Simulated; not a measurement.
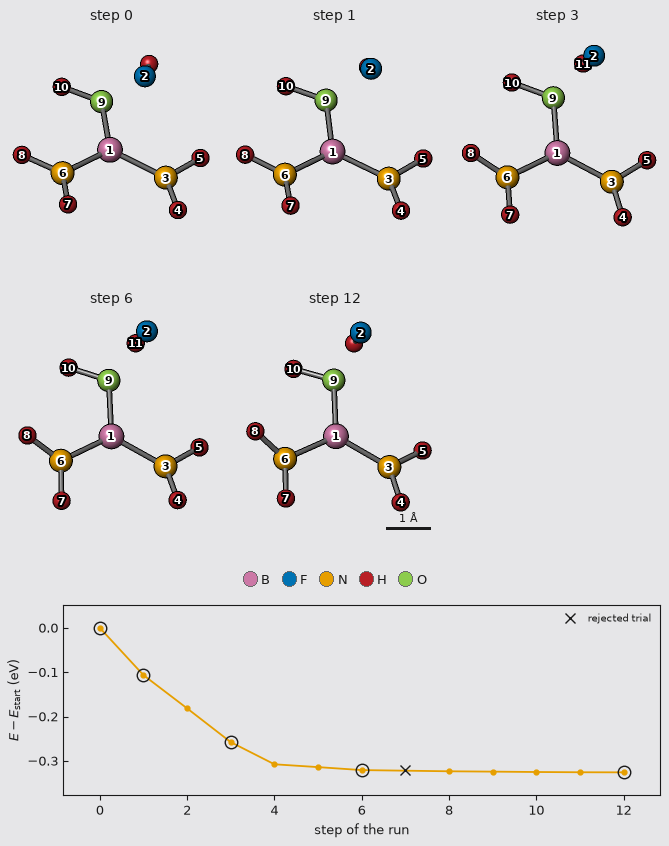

Frames of a relaxation of BN2H6OF, marked on the history of the run. Style: ball-and-stick. Shown at a tilt.

The run was meant to prepare an end point of a later path (reaction) calculation, from a guessed geometry; whether the relaxed structure still is that end point isn't judged here.

The calculation used RKS PBE/def2-SVP.

Input file:
```yaml
crystal:
  periodic: [false, false, false]
  atoms:
    - { symbol: B, position_ang: [-0.104914, 0.638373, -0.505383] }
    - { symbol: F, position_ang: [-0.103757, -0.11922, 1.918019] }
    - { symbol: "N", position_ang: [1.186313, 0.078422, -0.749869] }
    - { symbol: H, position_ang: [1.318673, -0.893634, -1.019931] }
    - { symbol: H, position_ang: [2.029058, 0.506156, -0.372344] }
    - { symbol: "N", position_ang: [-1.313221, -0.018266, -0.893581] }
    - { symbol: H, position_ang: [-1.348891, -1.002533, -1.146053] }
    - { symbol: H, position_ang: [-2.240755, 0.384886, -0.765092] }
    - { symbol: O, position_ang: [-0.126501, 1.957348, -0.004797] }
    - { symbol: H, position_ang: [-1.042059, 2.275665, 0.083351] }
    - { symbol: H, position_ang: [0.244254, 0.733903, 1.782481] }
basis:
  gaussian: { orbitals: def2-SVP }
hamiltonian:
  xc: pbe
relax:
  f_tol: 0.03
  max_steps: 50
```

Launched with:
```bash
dft run input.yaml --threads 2 --pin off --max-ram 3072MiB --backend cpu --events-out ev --progress --plain --runs-dir out
```

What happens along the run?

Answer. The atom that moves furthest after the best rigid fit is F2 (0.63 Å). Largest moves by element: F 0.63 Å, H 0.44 Å, O 0.38 Å, N 0.15 Å, B 0.12 Å. Near-neighbour distances that change, for instance: F2–H11 0.931 → 0.960 Å, B1–N3 1.428 → 1.416 Å, B1–O9 1.411 → 1.423 Å. Bond angles that change, for instance: B1–N6–H8 123.6° → 120.6°. Among other motions, groups turn about B1–O9 by about 20°. Over 11 accepted moves (12 points after the start) the energy falls by 0.326 eV. Largest force component: 0.57 eV/Å at the start, 0.027 eV/Å at the end. The line search rejected the trial step at point 7 of the run, counted from 0. From step 0 to 1: F2 moves most (0.19 Å), energy −0.107 eV. From step 1 to 3: F2 moves most (0.36 Å), energy −0.151 eV. From step 3 to 6: F2 moves most (0.18 Å), energy −0.063 eV. From step 6 to 12: F2 moves most (0.22 Å), energy −0.005 eV.

```csv
step,"E − E(0), eV","largest force component, eV/Å",note
0,0.0000,0.5725,
1,-0.1067,1.7525,
2,-0.1816,1.6852,
3,-0.2578,1.5109,
4,-0.3077,0.3254,
5,-0.3141,0.0747,
6,-0.3208,0.0916,
7,-0.3206,0.1523,rejected
8,-0.3235,0.0859,
9,-0.3243,0.0478,
10,-0.3251,0.0625,
11,-0.3257,0.0340,
12,-0.3259,0.0272,
```

Timing: the PBE/def2-SVP relaxation behind this (11 atoms in its input) took 1.9 min of wall time on 2 threads of AMD EPYC (Zen 3), with a peak memory of 0.16 GiB. The host was shared, so the time is rough. The program was a development build.
